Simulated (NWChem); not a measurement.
Single-point calculation of SiF4 (charge +1)

The run: single-point calculation of SiF4, charge +1, multiplicity 2. Method and program: MP2/6-311+G**, UHF (NWChem 7.3.0).

The run did not end well. The geometry is that of the parent species in another charge or spin state. The geometry comes from this level: PBE0-D4/def2-TZVP.

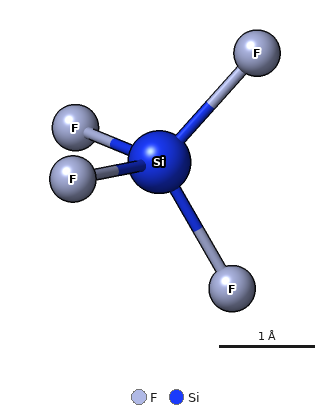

Figure 1. The structure as given in the input (ball-and-stick view, seen at a tilt). Bond lengths as drawn: F–Si 1.56 Å.

## The input
```python
from ase.io import read
from ase.calculators.nwchem import NWChem

system = read('f4si.xyz')

calc = NWChem(
    label='f4si',
    theory='mp2',
    memory='2200 mb',
    basis='6-311+G**',
    basispar='spherical bse',
    charge=1,
    scf={'nopen': '1', 'uhf': None, 'thresh': '1e-08', 'maxiter': '80'},
    mp2={'freeze': 'core 9', 'tight': None},
    task='energy',
)
system.calc = calc

print(f"energy = {system.get_potential_energy():.6f} eV")
```

## File f4si.xyz
```
5
F4Si energy
F      0.143200    -0.791930     1.338460
Si     0.000000     0.000000     0.000000
F     -1.047100     1.144420     0.181750
F     -0.477230    -0.967810    -1.129040
F      1.381130     0.615320    -0.391170
```

## File f4si.nwi
```
title "f4si"

permanent_dir f4si

scratch_dir f4si

start f4si

geometry units angstrom nocenter noautosym noautoz
  F  1.4319999999999999e-01 -7.9193000000000002e-01 1.3384600000000000e+00
  Si 0.0000000000000000e+00 0.0000000000000000e+00 0.0000000000000000e+00
  F  -1.0470999999999999e+00 1.1444200000000000e+00 1.8174999999999999e-01
  F  -4.7722999999999999e-01 -9.6780999999999995e-01 -1.1290400000000000e+00
  F  1.3811300000000000e+00 6.1531999999999998e-01 -3.9117000000000002e-01
end

charge 1

memory 2200 mb

basis spherical bse noprint
   * library 6-311+G**
end

scf
  nopen 1
  uhf
  thresh 1e-08
  maxiter 80
end
mp2
  freeze core 9
  tight
end

task mp2 energy
```

Run as:
```bash
export ASE_NWCHEM_COMMAND="nwchem PREFIX.nwi > PREFIX.nwo"
python run.py
```

## Output
```
0:mp2 energy failed:Received an Error in Communication
--------------------------------------------------------------------------
MPI_ABORT was invoked on rank 0 in communicator MPI COMM 3 DUP FROM 0
  Proc: [[27012,0],0]
  Errorcode: -1

NOTE: invoking MPI_ABORT causes Open MPI to kill all MPI processes.
You may or may not see output from other processes, depending on
exactly when Open MPI kills them.
--------------------------------------------------------------------------
ase.calculators.calculator.CalculationFailed: Calculator "nwchem" failed with command "nwchem f4si.nwi > f4si.nwo" failed in . with error code 255
```

## Outcome

| quantity | value |
| --- | --- |
| outcome | not converged |
| basis functions | 118 |
| hardware | 1 thread of Intel Xeon (Granite Rapids), 12 GiB of memory available, shared host |
| wall time | 3.9 min |
| peak memory | 0.1 GiB |

The run did not converge. Its last values aren't those of a finished run. Notes on the run: mp2 energy failed.
